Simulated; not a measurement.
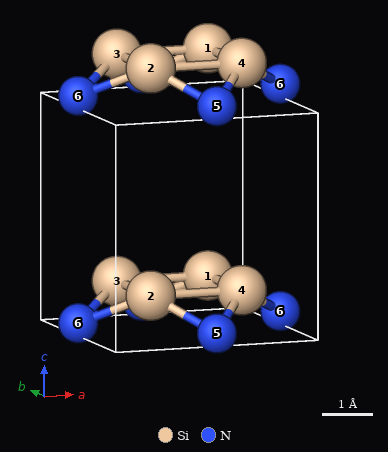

This is the input geometry for a relaxation of solid Si$_{2}$N (a generated structure, set up in P4mm) (coarse preliminary run). The picture is a ball-and-stick view of the cell of the calculation, repeated 1 × 1 × 2 with one cell outlined, seen slightly off an axis.

The calculation used DFT PBE, scalar-relativistic, plane waves, PAW.

Input
```yaml
crystal:
  lattice:
    - [4.32549875, 0.0, 0.0]
    - [0.0, 4.32549875, 0.0]
    - [0.0, 0.0, 4.61969046]
  atoms:
    - { symbol: Si, position: [0.72522579, 0.72522579, 0.19545592] }
    - { symbol: Si, position: [0.27477421, 0.27477421, 0.19545592] }
    - { symbol: Si, position: [0.27477421, 0.72522579, 0.19545592] }
    - { symbol: Si, position: [0.72522579, 0.27477421, 0.19545592] }
    - { symbol: "N", position: [0.5, 0.0, 0.05659128] }
    - { symbol: "N", position: [0.0, 0.5, 0.05659128] }
basis:
  ecutwfc: 420
kpoints:
  mp_grid: { grid: [4, 4, 4] }
hamiltonian:
  xc: pbe
scf:
  occupations: { method: gaussian, width: 0.1 }
  lower_state_search: "off"
output:
  forces: true
  stress: true
  eigenvalues: true
relax:
  adjacent_minimum: "off"
  f_tol: 0.04
  max_steps: 70
  cell: { stress_tol: 0.4 }
```

Run as
```bash
dft run input.yaml --threads 1 --pin off --max-ram 2048MiB --backend cpu --events-out ev --progress --plain --runs-dir out
```

Question: Where does the relaxation end?

Answer: The largest moves relative to the cell, 0.25 Å, are those of N5 and N6. N5 goes along +c. Largest moves by element: N 0.25 Å, Si 0.22 Å. The drawn cell changes as follows: a = b 4.325 → 5.325 Å (+23.1 %), c 4.620 → 2.661 Å (−42.4 %); the volume changes by −12.7 %. Near-neighbour distances that change, for instance: Si1–Si1 4.620 → 2.661 Å, Si1–Si2 2.755 → 3.765 Å, Si1–Si3 1.948 → 2.662 Å, Si1–Si2 (another image) 3.074 → 3.765 Å. Bond angles that change, for instance: N5–Si1–N6 133.4° → 180.0°, Si1–N6–Si2 134.7° → 180.0°, Si1–N6–Si4 71.6° → 90.0°. The space group (tolerance 0.01 Å) goes from P4mm (No. 99) to P4/mmm (No. 123). After 18 accepted moves (22 points after the start) the energy has fallen by 11.271 eV per cell of the calculation. Largest force component: 9.2 eV/Å at the start, 0.00016 eV/Å at the end. The pressure goes from 73.22 to −0.01 GPa. The line search rejected the trial step at point 16 of the run, counted from 0. At 3 points the geometry stayed and the basis and grid were re-selected for the new cell (energy shift of 0.231 eV per cell of the calculation at most each time). The run took 58 s on 1 thread of Intel(R) Xeon(R) Platinum 8488C (Sapphire Rapids), with other jobs on the host, peak memory 0.37 GiB.

The structure at the end:

```xyz
6
Lattice="5.3250 0.0000 0.0000 0.0000 5.3250 0.0000 0.0000 0.0000 2.6606" Properties=species:S:1:pos:R:3 pbc="T T T"
Si    3.9937    3.9937    0.3969
Si    1.3312    1.3312    0.3969
Si    1.3312    3.9937    0.3969
Si    3.9937    1.3312    0.3969
N     2.6625    5.3250    0.3969
N     5.3250    2.6625    0.3969
```

The end point in the same view:

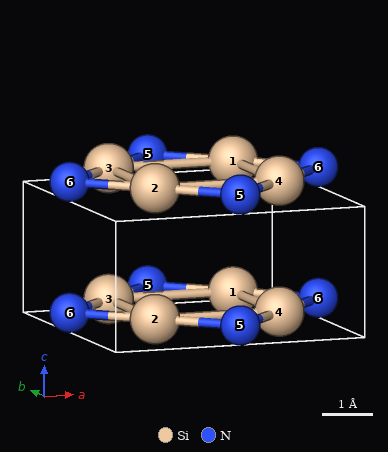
